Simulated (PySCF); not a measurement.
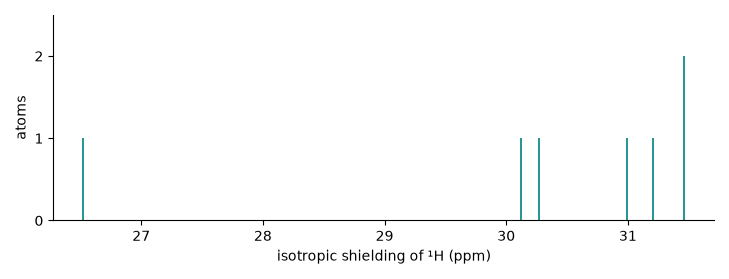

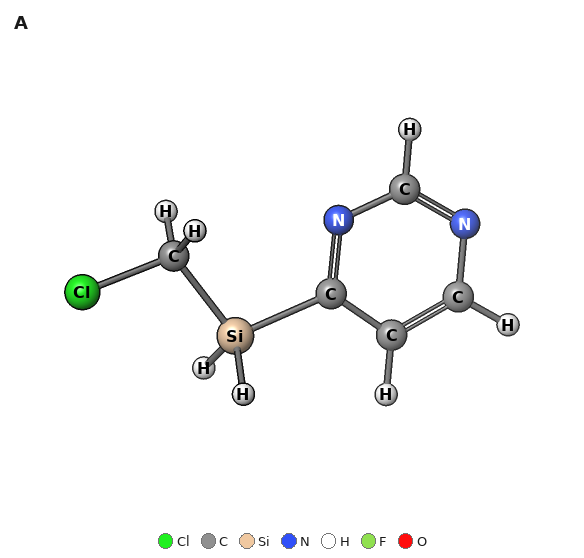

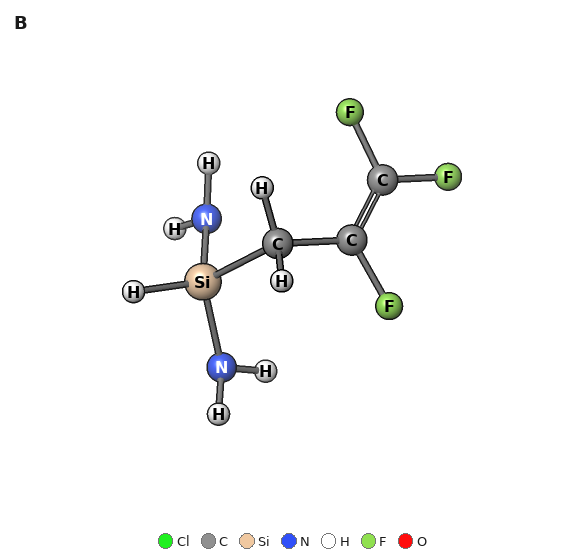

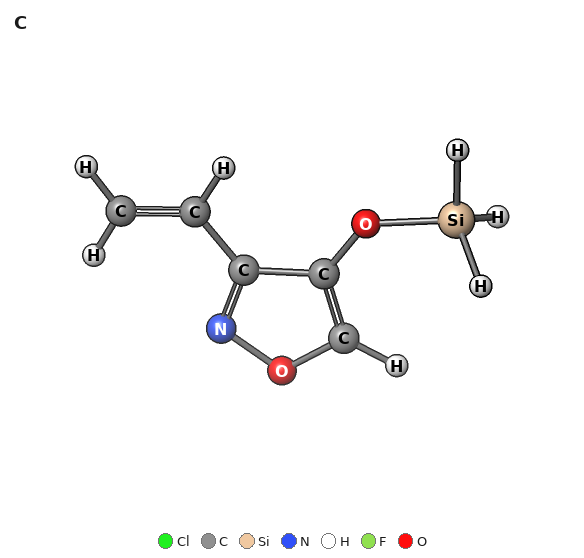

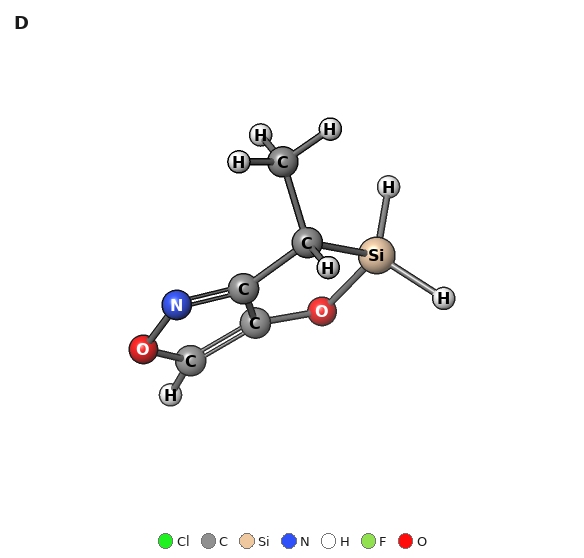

The sticks are computed shieldings of one of the molecules, for one fixed geometry (GFN2-xTB) with near-equal lines merged to their mean. Low shielding means a high chemical shift. Method: GIAO PBE0/pcSseg-1 NMR shielding, non-relativistic, gas phase (PySCF 2.14.0).

**Match the spectrum to a structure.**

B, `N[SiH](N)CC(F)=C(F)F`. Its 7 H atoms give lines at 26.52, 30.12, 30.27, 30.99, 31.20, 31.46 (2 atoms) ppm.

The geometry is semi-empirical. Around Si such bond lengths and angles can be off by a tenth of an ångström or more and by several degrees, and values that hang on the shape move with them.

Time and hardware: 4 timed runs behind this (PBE0/pcSseg-1 NMR shielding; inputs of 16 atoms) took 61 to 65 s of wall time each, on one thread of Arm Neoverse N1. The hosts were shared, so the times are rough.
